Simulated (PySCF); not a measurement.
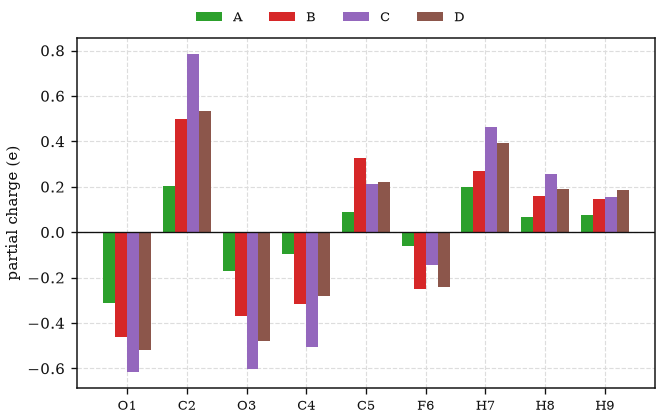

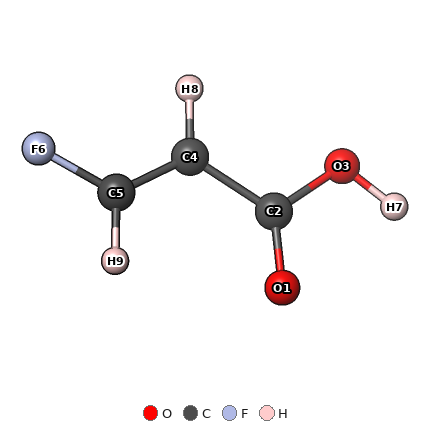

Atomic charges of C₃H₃FO₂ (trans-CHF=CHCOOH), SMILES O=C(O)/C=C/F by 4 schemes, PBE0/pcSseg-1 (IEF-PCM acetonitrile) in PySCF, at a PBE0-D3(BJ)/def2-SVP geometry (no frequency check).

### The schemes are ESP fit, Hirshfeld, IAO and Mulliken. Which series is which?

A: Hirshfeld (O3 −0.17 e); B: Mulliken (O3 −0.37 e); C: ESP fit (O3 −0.60 e); D: IAO (O3 −0.48 e).

Caveats: one conformer of a flexible molecule.

Timing: the PBE0/pcSseg-1 NMR shielding run behind this (9 atoms in its input) took 6.1 s of wall time on one thread of Arm Neoverse V2, with a peak memory of 0.56 GiB. The host was shared, so the time is rough.
